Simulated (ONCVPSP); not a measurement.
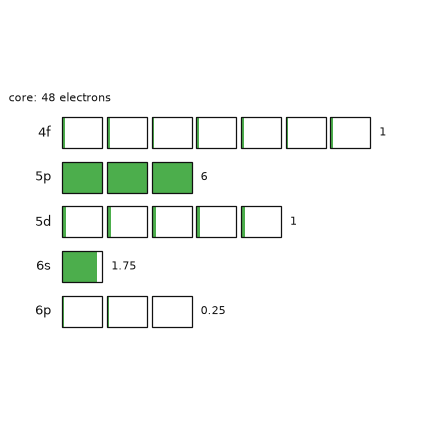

Figure 1. The valence shells of the reference configuration: a box for each of the 2l + 1 orbitals, shaded by the share of the shell that is filled, with the electron count at the right.

## Pseudopotential generation: Ce (part 1 of 2)

- system: cerium (Ce, Z = 58), core [Kr] 4d10 5s2, reference valence 4f1 5p6 5d1 6s1.75 6p0.25, valence charge 10.
- method: ONCV potential, PBE, fully relativistic, made with ONCVPSP 4.0.1

## Input file
```
# ATOM AND REFERENCE CONFIGURATION
# atsym  z   nc   nv     iexc    psfile
  Ce 58.00   10    5        4      upf
#
#   n    l    f
    1    0    2.00
    2    0    2.00
    2    1    6.00
    3    0    2.00
    3    1    6.00
    3    2   10.00
    4    0    2.00
    4    1    6.00
    4    2   10.00
    5    0    2.00
    4    3    1.00
    5    1    6.00
    5    2    1.00
    6    0    1.75
    6    1    0.25
#
# PSEUDOPOTENTIAL AND OPTIMIZATION
# lmax
    3
#
#   l,   rc,      ep,       ncon, nbas, qcut
    0    4.00    0.00    4    9    1.30
    1    3.10    0.00    4    7    3.90
    2    3.45    0.00    3    8    4.50
    3    1.90    0.00    5   10    8.60
#
# LOCAL POTENTIAL
# lloc, lpopt,  rc(5),   dvloc0
    3    5    1.90    0.00
#
# VANDERBILT-KLEINMAN-BYLANDER PROJECTORs
# l, nproj, debl
    0    2    1.00
    1    2    1.90
    2    1    0.70
    3    0    0.70
#
# MODEL CORE CHARGE
# icmod, fcfact, rcfact
    0    0.00    0.00
#
# LOG DERIVATIVE ANALYSIS
# epsh1, epsh2, depsh
   -2.00    5.00    0.02
#
# OUTPUT GRID
# rlmax, drl
    6.00    0.01
#
# TEST CONFIGURATIONS
# ncnf
    4
# nvcnf
#   n    l    f
    5
    4    3    1.00
    5    1    6.00
    5    2    1.00
    6    0    2.00
    6    1    0.00
#
    5
    4    3    1.00
    5    1    6.00
    5    2    1.00
    6    0    1.00
    6    1    0.00
#
    5
    4    3    1.00
    5    1    6.00
    5    2    1.00
    6    0    0.00
    6    1    0.00
#
    5
    4    3    0.00
    5    1    6.00
    5    2    2.00
    6    0    1.00
    6    1    0.00
#
```

Run as:
```bash
oncvpspr.x < Ce.dat > Ce.out
```

## Log (extracts)
```
ONCVPSP  (Optimized Norm-Conservinng Vanderbilt PSeudopotential)
relativistic version 4.0.1

#   n    l    f        energy (Ha)
    1    0    2.00    -1.4786568D+03
    2    0    2.00    -2.3666239D+02
    2    1    6.00    -2.0701890D+02    -2.2343129D+02
    3    0    2.00    -5.0970401D+01
    3    1    6.00    -4.2145156D+01    -4.5370516D+01
    3    2   10.00    -3.1667858D+01    -3.2360405D+01
    4    0    2.00    -1.0322600D+01
    4    1    6.00    -7.5504056D+00    -8.2430664D+00
    4    2   10.00    -4.0164626D+00    -4.1378182D+00
    5    0    2.00    -1.5004680D+00
    4    3    1.00    -2.0299801D-01    -2.1519806D-01
    5    1    6.00    -8.3310997D-01    -9.3403699D-01
    5    2    1.00    -1.1790493D-01    -1.2544225D-01
    6    0    1.75    -1.4367692D-01
    6    1    0.25    -5.2689820D-02    -5.9425999D-02

Reference configufation results
  iterations    27
  all-electron total energy (Ha)   -8.86516125D+03

Begin loop to  construct optimized pseudo wave functions
and semi-local pseudopoentials for all angular momenta

   Wellstate for l =  0  n =  8 kap= -1
     eigenvalue =   0.8563
     asymptotic potential =   1.3563
     half-point radius =  7.1797

Calculating optimized projector #   1

 for l=   0

    Fraction of norm inside rc  0.461583
    Optimizing pswf for qcut=   1.30 a_B^-1,  ecut=   0.85 Ha
    Residual kinetic energy error=  4.71D-03 Ha

    Energy error per electron        Cutoff
         Ha          eV             Ha
         0.01000     0.27211        0.57
         0.00100     0.02721        2.93
         0.00010     0.00272       13.15
         0.00001     0.00027       16.17

Calculating optimized projector #   2

 for l=   0

    Fraction of norm inside rc  0.218349
    Optimizing pswf for qcut=   1.30 a_B^-1,  ecut=   0.85 Ha
    Residual kinetic energy error=  1.37D-01 Ha

    Energy error per electron        Cutoff
         Ha          eV             Ha
         0.01000     0.27211        3.08
         0.00100     0.02721       12.44
         0.00010     0.00272       18.38
         0.00001     0.00027       20.44

Calculating optimized projector #   1

 for l=   1

    Fraction of norm inside rc  0.966151
    Optimizing pswf for qcut=   3.89 a_B^-1,  ecut=   7.58 Ha
    Residual kinetic energy error=  3.13D-06 Ha

    Energy error per electron        Cutoff
         Ha          eV             Ha
         0.01000     0.27211        3.94
         0.00100     0.02721        5.19
         0.00010     0.00272        6.31
         0.00001     0.00027        7.27

Calculating optimized projector #   2

 for l=   1

    Fraction of norm inside rc  0.055482
    Optimizing pswf for qcut=   3.89 a_B^-1,  ecut=   7.58 Ha
    Residual kinetic energy error=  8.22D-07 Ha

    Energy error per electron        Cutoff
         Ha          eV             Ha
         0.01000     0.27211        2.60
         0.00100     0.02721        4.06
         0.00010     0.00272        5.20
         0.00001     0.00027        6.31

Calculating optimized projector #   1

 for l=   1

    Fraction of norm inside rc  0.976341
    Optimizing pswf for qcut=   3.89 a_B^-1,  ecut=   7.58 Ha
    Residual kinetic energy error=  8.80D-06 Ha

    Energy error per electron        Cutoff
         Ha          eV             Ha
         0.01000     0.27211        4.29
         0.00100     0.02721        5.52
         0.00010     0.00272        6.65
         0.00001     0.00027        7.73

Calculating optimized projector #   2

 for l=   1

    Fraction of norm inside rc  0.069055
    Optimizing pswf for qcut=   3.89 a_B^-1,  ecut=   7.58 Ha
    Residual kinetic energy error=  1.05D-06 Ha

    Energy error per electron        Cutoff
         Ha          eV             Ha
         0.01000     0.27211        2.95
         0.00100     0.02721        4.52
         0.00010     0.00272        5.70
         0.00001     0.00027        6.77

Calculating optimized projector #   1

 for l=   2

    Fraction of norm inside rc  0.714153
    Optimizing pswf for qcut=   4.50 a_B^-1,  ecut=  10.13 Ha
    Residual kinetic energy error=  1.96D-08 Ha

    Energy error per electron        Cutoff
         Ha          eV             Ha
         0.01000     0.27211        4.17
         0.00100     0.02721        5.71
         0.00010     0.00272        6.96
         0.00001     0.00027        8.07

Calculating optimized projector #   1

 for l=   2

    Fraction of norm inside rc  0.732949
    Optimizing pswf for qcut=   4.50 a_B^-1,  ecut=  10.13 Ha
    Residual kinetic energy error=  2.53D-08 Ha

    Energy error per electron        Cutoff
         Ha          eV             Ha
         0.01000     0.27211        4.29
         0.00100     0.02721        5.83
         0.00010     0.00272        7.05
         0.00001     0.00027        8.13

Calculating optimized projector #   1

 for l=   3

    Fraction of norm inside rc  0.897169
    Optimizing pswf for qcut=   8.60 a_B^-1,  ecut=  37.01 Ha
    Residual kinetic energy error=  2.63D-04 Ha

    Energy error per electron        Cutoff
         Ha          eV             Ha
         0.01000     0.27211       30.33
         0.00100     0.02721       34.42
         0.00010     0.00272       61.13
         0.00001     0.00027      116.09

Calculating optimized projector #   1

 for l=   3

    Fraction of norm inside rc  0.901368
    Optimizing pswf for qcut=   8.60 a_B^-1,  ecut=  37.01 Ha
    Residual kinetic energy error=  2.69D-04 Ha

    Energy error per electron        Cutoff
         Ha          eV             Ha
         0.01000     0.27211       30.37
         0.00100     0.02721       34.46
         0.00010     0.00272       62.05
         0.00001     0.00027      116.19

Construct Vanderbilt / Kleinmman-Bylander projectors

B matrix Hermiticity error, ll=  0  kap= -1
   1   2   -3.0955D-05

  Orthonormal projector coefficients  9.6555E+00  7.7049E-01

B matrix Hermiticity error, ll=  1  kap= -2
   1   2    3.1023D-05

  Orthonormal projector coefficients -9.6728E+00  9.3205E+00

B matrix Hermiticity error, ll=  1  kap=  1
   1   2    3.7958D-05

  Orthonormal projector coefficients  9.5502E+00 -4.0272E+00

 Orthonormal scalar projector coefficients, l =  1
  9.3821E+00 -7.7668E+00 -1.0793E-02  1.6009E-03

 Orthonormal spin-orbit projector coefficients, l =  1
 -3.9293E+00 -1.8864E-01  1.5819E-01  4.2951E-02

 Orthonormal scalar projector coefficients, l =  2
  1.3635E+01  3.4415E-04

 Orthonormal spin-orbit projector coefficients, l =  2
 -2.5194E-01  1.2417E-02

 Orthonormal scalar projector coefficients, l =  3

 Orthonormal spin-orbit projector coefficients, l =  3

Pseudoatom total energy  -25.204161

Diagnostic tests using Vanderbilt-Kleinman-Bylander pseudopotentials
  relativistic with J = L +/- 1/2 projectors

   l  kap   rcore       rmatch      e in        delta e    norm test   slope test

   0  -1   4.0210173   4.1431041  -0.1436769  -0.0000001   1.0000179   1.0000227
   0  -1   4.0210173   4.1431041   0.8563231   0.0000048   1.0000784   1.0000784

   1  -2   3.1090147   3.2034111  -0.8331100   0.0000003   1.0000186   1.0000168
   1   1   3.1090147   3.2034111  -0.9340370  -0.0000005   1.0001368   1.0001313
   1  -2   3.1090147   3.2034111  -0.0526898   0.0000002   1.0000119   1.0000112
   1   1   3.1090147   3.2034111  -0.0594260   0.0000008   1.0000157   1.0000145

   2  -3   3.4624732   3.5676014  -0.1179049  -0.0000018   0.9999984   0.9999926
   2   2   3.4624732   3.5676014  -0.1254423  -0.0000015   0.9999995   0.9999856

   3  -4   1.9036555   1.9614546  -0.2029980  -0.0052005   1.0054321   0.9985135
   3   3   1.9036555   1.9614546  -0.2151981   0.0069995   0.9927656   1.0018839

Diagnostic tests using Vanderbilt-Kleinman-Bylander pseudopotentials
  relativistic with scalar and spin-orbit non-local projectors

   l  kap   rcore       rmatch      e in        delta e    norm test   slope test

   0  -1   4.0210173   4.1431041  -0.1436769  -0.0000001   1.0000179   1.0000227
   0  -1   4.0210173   4.1431041   0.8563231   0.0000048   1.0000784   1.0000784

   1  -2   3.1090147   3.2034111  -0.8331100  -0.0004509   1.0007051   1.0003268
   1   1   3.1090147   3.2034111  -0.9340370  -0.0004969   1.0009818   1.0006197
   1  -2   3.1090147   3.2034111  -0.0526898  -0.0000288   0.9993637   1.0002284
   1   1   3.1090147   3.2034111  -0.0594260  -0.0000293   0.9994940   1.0003146

   2  -3   3.4624732   3.5676014  -0.1179049  -0.0000822   1.0001586   0.9995321
   2   2   3.4624732   3.5676014  -0.1254423  -0.0000869   1.0001763   0.9995631

   3  -4   1.9036555   1.9614546  -0.2029980  -0.0052005   1.0054321   0.9985135
   3   3   1.9036555   1.9614546  -0.2151981   0.0069995   0.9927656   1.0018839

Ghost test for J = L + 1/2

 Testing for bound ghosts
   n   l    E NL Schr. Eq   E Basis Diag.   E Cutoff

       0                       -7.649776     21.49  WARNING - GHOST(-)
       0                       -0.863035     21.49  WARNING - GHOST(-)
   1   0       -0.143677       -0.143230     21.49

       1                       -1.447047     23.30  WARNING - GHOST(-)
   2   1       -0.833110       -0.824043     23.30
   3   1       -0.052690       -0.035437     23.30

   3   2       -0.117907       -0.115557     21.55

 Testing for highly-localized positive-energy ghosts
       l    <radius>/rc     E Basis Diag.   E Cutoff

       2        0.521637        5.386334     21.55  WARNING - GHOST(+)

Ghost test for J = L - 1/2

 Testing for bound ghosts
   n   l    E NL Schr. Eq   E Basis Diag.   E Cutoff

       0                       -7.649776     21.49  WARNING - GHOST(-)
       0                       -0.863035     21.49  WARNING - GHOST(-)
   1   0       -0.143677       -0.143230     21.49

   2   1       -0.934037       -0.926909     23.30
       1                       -0.597963     23.30  WARNING - GHOST(-)
   3   1       -0.059425       -0.045111     23.30

   3   2       -0.125444       -0.122999     21.55

 Testing for highly-localized positive-energy ghosts
       l    <radius>/rc     E Basis Diag.   E Cutoff

       2        0.397593        5.561730     21.55  WARNING - GHOST(+)

Test configuration 0

   n   l kap    f        eae           eps        diff
   1   0  -1  2.0000-1478.65680390
   2   0  -1  2.0000 -236.66238505
   2   1  -2  4.0000 -207.01890346
   2   1   1  2.0000 -223.43129488
   3   0  -1  2.0000  -50.97040071
   3   1  -2  4.0000  -42.14515603
   3   1   1  2.0000  -45.37051584
   3   2  -3  6.0000  -31.66785848
   3   2   2  4.0000  -32.36040470
   4   0  -1  2.0000  -10.32260018
   4   1  -2  4.0000   -7.55040560
   4   1   1  2.0000   -8.24306642
   4   2  -3  6.0000   -4.01646259
   4   2   2  4.0000   -4.13781823
   5   0  -1  2.0000   -1.50046799
   4   3  -4  0.5714   -0.20299801   -0.20819855   -5.20E-03
   4   3   3  0.4286   -0.21519806   -0.20819855    7.00E-03
   5   1  -2  4.0000   -0.83310997   -0.83310963    3.40E-07
   5   1   1  2.0000   -0.93403699   -0.93403746   -4.69E-07
   5   2  -3  0.6000   -0.11790493   -0.11790671   -1.78E-06
   5   2   2  0.4000   -0.12544225   -0.12544373   -1.48E-06
   6   0  -1  1.7500   -0.14367692   -0.14367706   -1.48E-07
   6   1  -2  0.1667   -0.05268982   -0.05268962    2.05E-07
   6   1   1  0.0833   -0.05942600   -0.05942517    8.25E-07

    Total energies and differences
      AE_ref= -8.86516125E+03  AE_tst= -8.86516125E+03  dif=  0.00E+00
      PS_ref= -2.52041609E+01  PS_tst= -2.52041609E+01  dif=  2.84E-14
      PSP excitation error= -2.84E-14

Test configuration 1

   n   l kap    f        eae           eps        diff
   1   0  -1  2.0000-1478.64600023
   2   0  -1  2.0000 -236.65167498
   2   1  -2  4.0000 -207.00819758
   2   1   1  2.0000 -223.42058714
   3   0  -1  2.0000  -50.95968330
   3   1  -2  4.0000  -42.13443950
   3   1   1  2.0000  -45.35979869
   3   2  -3  6.0000  -31.65714371
   3   2   2  4.0000  -32.34969003
   4   0  -1  2.0000  -10.31187825
   4   1  -2  4.0000   -7.53968931
   4   1   1  2.0000   -8.23234803
   4   2  -3  6.0000   -4.00575959
   4   2   2  4.0000   -4.12711415
   5   0  -1  2.0000   -1.48976404
   4   3  -4  0.5714   -0.19238257   -0.19823586   -5.85E-03
   4   3   3  0.4286   -0.20457595   -0.19823586    6.34E-03
   5   1  -2  4.0000   -0.82255991   -0.82281483   -2.55E-04
   5   1   1  2.0000   -0.92342679   -0.92370397   -2.77E-04
   5   2  -3  0.6000   -0.10941039   -0.10942544   -1.50E-05
   5   2   2  0.4000   -0.11682732   -0.11684604   -1.87E-05
   6   0  -1  2.0000   -0.13761068   -0.13754715    6.35E-05
   6   1  -2  0.0000   -0.04761581   -0.04761581    0.00E+00
   6   1   1  0.0000   -0.05423062   -0.05423062    0.00E+00

    Total energies and differences
      AE_ref= -8.86516125E+03  AE_tst= -8.86518331E+03  dif= -2.21E-02
      PS_ref= -2.52041609E+01  PS_tst= -2.52262089E+01  dif= -2.20E-02
      PSP excitation error= -1.32E-05

Test configuration 2

   n   l kap    f        eae           eps        diff
   1   0  -1  2.0000-1478.86499119
   2   0  -1  2.0000 -236.86966700
   2   1  -2  4.0000 -207.22622922
   2   1   1  2.0000 -223.63866066
   3   0  -1  2.0000  -51.17749701
   3   1  -2  4.0000  -42.35225348
   3   1   1  2.0000  -45.57762534
   3   2  -3  6.0000  -31.87494193
   3   2   2  4.0000  -32.56749083
   4   0  -1  2.0000  -10.52954980
   4   1  -2  4.0000   -7.75732211
   4   1   1  2.0000   -8.44999894
   4   2  -3  6.0000   -4.22328267
   4   2   2  4.0000   -4.34464796
   5   0  -1  2.0000   -1.70663417
   4   3  -4  0.5714   -0.40919996   -0.41311154   -3.91E-03
   4   3   3  0.4286   -0.42143726   -0.41311154    8.33E-03
   5   1  -2  4.0000   -1.03879359   -1.03848316    3.10E-04
   5   1   1  2.0000   -1.13992360   -1.13957674    3.47E-04
   5   2  -3  0.6000   -0.31115134   -0.31122164   -7.03E-05
   5   2   2  0.4000   -0.31960834   -0.31967633   -6.80E-05
   6   0  -1  1.0000   -0.31193184   -0.31207930   -1.47E-04
   6   1  -2  0.0000   -0.19737682   -0.19737682    0.00E+00
   6   1   1  0.0000   -0.20801747   -0.20801747    0.00E+00

    Total energies and differences
      AE_ref= -8.86516125E+03  AE_tst= -8.86496022E+03  dif=  2.01E-01
      PS_ref= -2.52041609E+01  PS_tst= -2.50030866E+01  dif=  2.01E-01
      PSP excitation error= -4.73E-05

Test configuration 3

   n   l kap    f        eae           eps        diff
   1   0  -1  2.0000-1479.12244531
   2   0  -1  2.0000 -237.12570909
   2   1  -2  4.0000 -207.48232521
   2   1   1  2.0000 -223.89481704
   3   0  -1  2.0000  -51.43308907
   3   1  -2  4.0000  -42.60784345
   3   1   1  2.0000  -45.83324461
   3   2  -3  6.0000  -32.13054416
   3   2   2  4.0000  -32.82310074
   4   0  -1  2.0000  -10.78470483
   4   1  -2  4.0000   -8.01239423
   4   1   1  2.0000   -8.70511273
   4   2  -3  6.0000   -4.47815943
   4   2   2  4.0000   -4.59954593
   5   0  -1  2.0000   -1.95928500
   4   3  -4  0.5714   -0.66238564   -0.66476809   -2.38E-03
   4   3   3  0.4286   -0.67470679   -0.66476809    9.94E-03
   5   1  -2  4.0000   -1.28902383   -1.28895089    7.29E-05
   5   1   1  2.0000   -1.39100069   -1.39085829    1.42E-04
   5   2  -3  0.6000   -0.54172836   -0.54216961   -4.41E-04
   5   2   2  0.4000   -0.55132049   -0.55175953   -4.39E-04
   6   0  -1  0.0000   -0.50554209   -0.50554209    0.00E+00
   6   1  -2  0.0000   -0.36576698   -0.36576698    0.00E+00
   6   1   1  0.0000   -0.38084686   -0.38084686    0.00E+00

    Total energies and differences
      AE_ref= -8.86516125E+03  AE_tst= -8.86455306E+03  dif=  6.08E-01
      PS_ref= -2.52041609E+01  PS_tst= -2.45955497E+01  dif=  6.09E-01
      PSP excitation error= -4.29E-04

Test configuration 4

   n   l kap    f        eae           eps        diff
   1   0  -1  2.0000-1479.13557894
   2   0  -1  2.0000 -237.16845608
   2   1  -2  4.0000 -207.52091728
   2   1   1  2.0000 -223.93101765
   3   0  -1  2.0000  -51.52471219
   3   1  -2  4.0000  -42.69879374
   3   1   1  2.0000  -45.92275488
   3   2  -3  6.0000  -32.21683627
   3   2   2  4.0000  -32.90870267
   4   0  -1  2.0000  -10.84271379
   4   1  -2  4.0000   -8.05878589
   4   1   1  2.0000   -8.75790702
   4   2  -3  6.0000   -4.50821418
   4   2   2  4.0000   -4.63185987
   5   0  -1  2.0000   -1.83340373
   4   3  -4  0.0000   -0.63604068   -0.63604068    0.00E+00
   4   3   3  0.0000   -0.64998349   -0.64998349    0.00E+00
   5   1  -2  4.0000   -1.13645271   -1.11570950    2.07E-02
   5   1   1  2.0000   -1.24587169   -1.23051698    1.54E-02
   5   2  -3  1.2000   -0.35721029   -0.35527151    1.94E-03
   5   2   2  0.8000   -0.36743652   -0.36505505    2.38E-03
   6   0  -1  1.0000   -0.32872387   -0.32721221    1.51E-03
   6   1  -2  0.0000   -0.20601281   -0.20601281    0.00E+00
   6   1   1  0.0000   -0.21770132   -0.21770132    0.00E+00

    Total energies and differences
      AE_ref= -8.86516125E+03  AE_tst= -8.86477271E+03  dif=  3.89E-01
      PS_ref= -2.52041609E+01  PS_tst= -2.48719497E+01  dif=  3.32E-01
      PSP excitation error=  5.63E-02
```

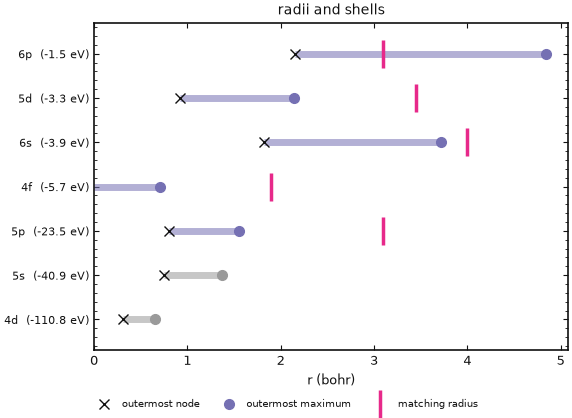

Figure 2. Outer shells of the all-electron reference atom: each bar runs from the outermost node (or the nucleus) to the outermost maximum of u(r); the tick is the radius chosen for the pseudo-wave. Shells without a tick have no pseudo-wave of their own. Levels, nodes and maxima are from ld1.x, scalar-relativistic.

- Radii against the shells: 5p: 3.10 bohr, outside the maximum; 4f: 1.90 bohr, outside the maximum; 6s: 4.00 bohr, outside the maximum; 5d: 3.45 bohr, outside the maximum; 6p: 3.10 bohr, between node and maximum.

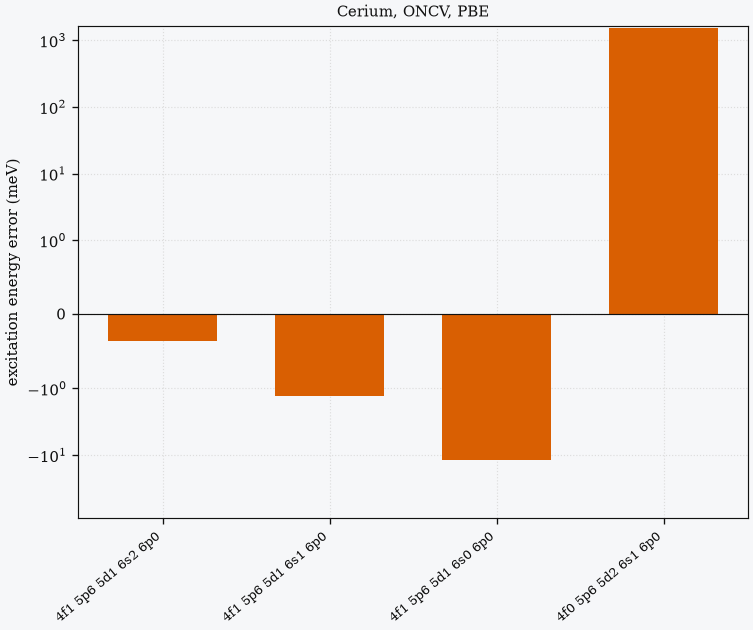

Figure 3. Errors, all-electron minus pseudo, of the energies of valence configurations relative to the unpolarised reference 4f1 5p6 5d1 6s1.75 6p0.25.

- Worst configuration: 4f0 5p6 5d2 6s1 6p0 (charge +1): the error is +1532 meV on an all-electron energy of +10.57 eV relative to the reference, or 14 %. Note that the pseudo-atom misses its own reference levels by up to 0.19 eV.
- Configurations within 10 meV and within 50 meV: 2 and 3 of 4.
- Errors in meV: 4f1 5p6 5d1 6s2 6p0: -0.4; 4f1 5p6 5d1 6s1 6p0: -1.3; 4f1 5p6 5d1 6s0 6p0: -12; 4f0 5p6 5d2 6s1 6p0: +1532. The potential isn't sound: its ghost test gives GHOST(-) flagged for s at -208.2 eV, s at -23.5 eV, p3/2 at -39.4 eV, p1/2 at -16.3 eV; GHOST(+) flagged for d5/2 at 146.6 eV, d3/2 at 151.3 eV.

(Continued in part 2.) Outcome of the run: generated, with a ghost state; no spin-orbit splitting in 4f; the pseudo-atom misses its reference levels by up to 0.19 eV (4f).

The ONCVPSP run behind this took 14 s of wall time on one thread (processor not recorded).
